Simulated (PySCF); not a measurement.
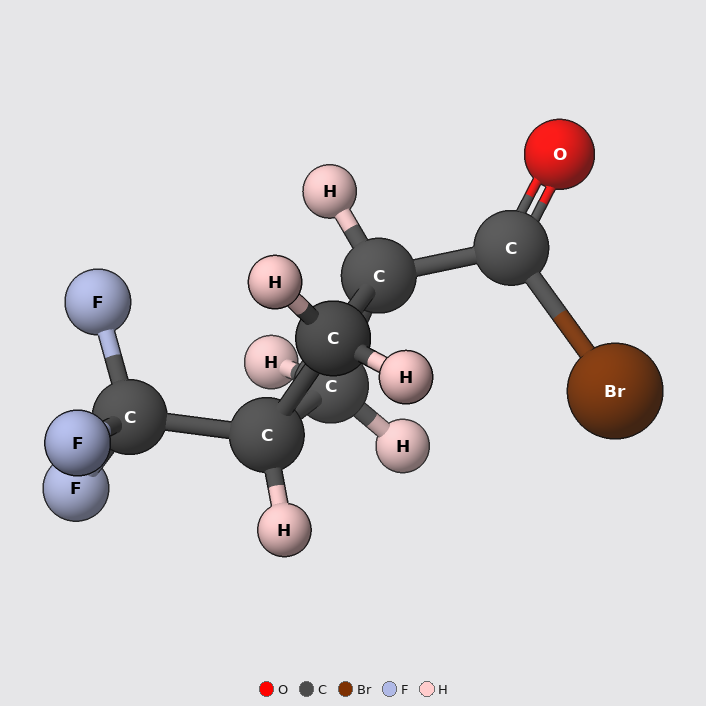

The geometry was computed by an optimisation with GFN2-xTB. No frequency run is at hand to confirm it as a minimum. Level of theory: PBE0/pcSseg-1, gas phase (PySCF 2.14.0).

Computed properties:

The species is C₆H₆BrF₃O (`O=C(Br)[C@H]1C[C@H](C(F)(F)F)C1`).
- dipole moment: 1.14 D
- HOMO energy (Kohn–Sham orbital): −8.35 eV
- LUMO energy (Kohn–Sham orbital): −1.52 eV
- HOMO–LUMO gap: 6.83 eV

The geometry is semi-empirical. Around Br such bond lengths and angles can be off by a tenth of an ångström or more and by several degrees, and values that hang on the shape move with them.

The PBE0/pcSseg-1 NMR shielding run behind this (17 atoms in its input) took 50 s of wall time on one thread of Arm Neoverse V2, with a peak memory of 1.1 GiB. The host was shared with other jobs.
